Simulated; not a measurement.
## Electronic structure of SiH4···OH (doublet) in real space

```xyz
7

Si   -0.0023   -0.0030   -0.1041
H    -0.0582   -0.0855    1.3588
H     1.4036    0.0173   -0.5501
H    -0.6840    1.2227   -0.5614
H    -0.6794   -1.1805   -0.6850
O     0.0139    0.0160    3.5733
H    -0.5067   -0.7881    3.5971
```

Level of theory: UHF/6-31G*.

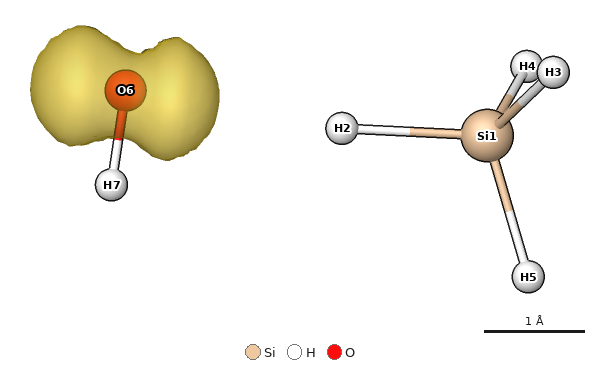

Figure 1. Isosurface of the spin density (α minus β) at +0.15 e/Å³ (yellow), seen across its widest extent.

> Where is the unpaired spin?

The unpaired spin (1 electron) lies mostly on O6 (about 1.0), in electrons by Hirshfeld's partition.

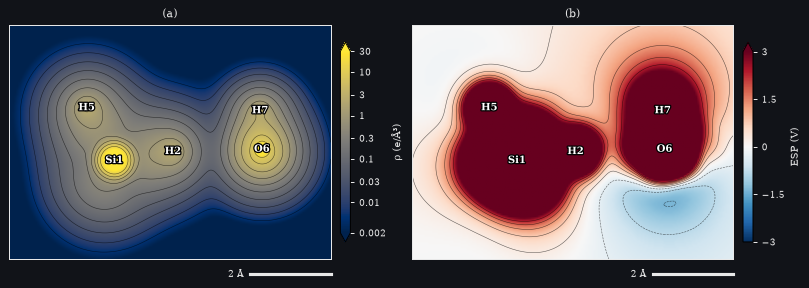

Figure 2. (a) electron density; (b) electrostatic potential on the plane of atoms H2, Si1 and H5.

> What do the fields say about this system?

The plane passes through Si, H and O nuclei.
O6···H2 (2.22 Å): the density falls to about 0.1 e/Å³ on the way.
O–H (0.96 Å): ρ is about 3.7 e/Å³ halfway.
Si–H (1.47 Å): the density is about 0.79 e/Å³ at the midpoint.
Outside the dense part of the complex the potential is most negative (−1.4 V) near O6.

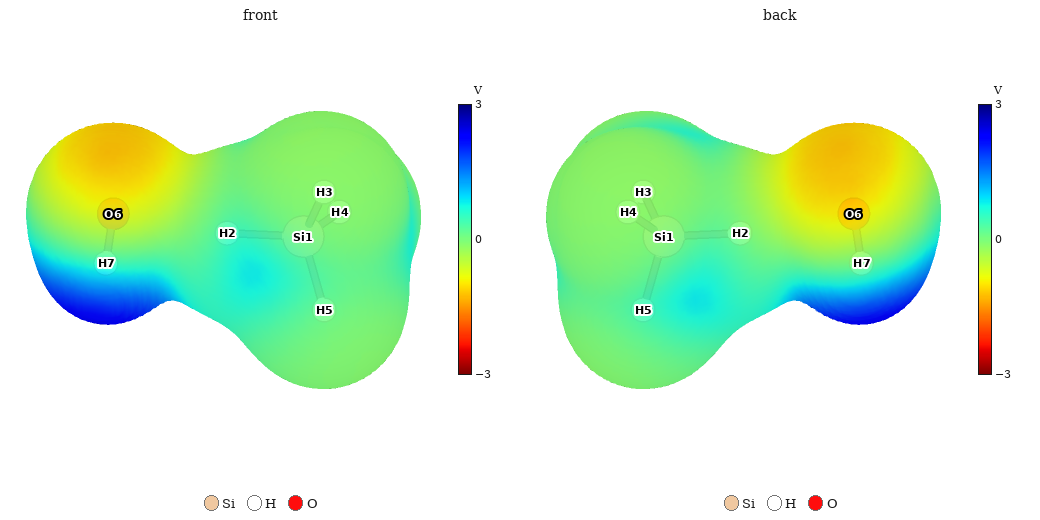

Figure 3. The molecular electrostatic potential painted on the density surface at 0.001 e/bohr³, seen from the front and from behind; red is negative and blue positive.

> Where is the surface potential most negative and most positive?

The most negative region (about −1.2 V) lies over O6, the most positive (about +2.4 V) over H7. O6 is a likely acceptor of a hydrogen bond.

Cost: the run behind this (7 atoms in its input) took 3.5 s (wall time) on one thread of Arm Neoverse V2, with a peak memory of 0.095 GiB. The command was `dft run input.yaml --threads 1 --pin off --max-ram 2048MiB --backend cpu --events-out ev --progress --plain --runs-dir out`. The host was shared, so the time is rough. The program was a development build.
